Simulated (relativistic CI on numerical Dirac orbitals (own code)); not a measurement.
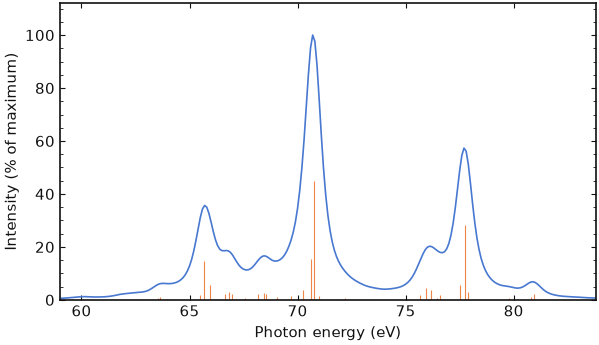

M₂,₃ X-ray absorption of Co³⁺, [Ar] 3d⁶, in a field of Oh symmetry with 10Dq = 19,700 cm⁻¹. Sticks are the strongest transitions, on a scale of their own. Multiplet model: relativistic Dirac–Coulomb–Breit theory, one configuration a step, Slater integrals scaled by 0.8, 300 K, Voigt broadening (Lorentzian 0.8 eV, Gaussian 0.3 eV full widths), computed with a radial Dirac CI code.

**Give the peaks, the centroid and the ground-state spin.**

The main maxima lie at 65.7 eV (36), 68.5 eV (17), 70.7 eV (100), 76.1 eV (20) and 77.7 eV (57), heights in % of the largest; the centroid is at 71.8 eV. The ground state has S = 0.04.

Caveat: free-ion energies, so absolute edge positions are off by a few eV from solids; core and valence shell share one n, so the strongest features autoionise and are far broader and can lie several eV off in experiment.
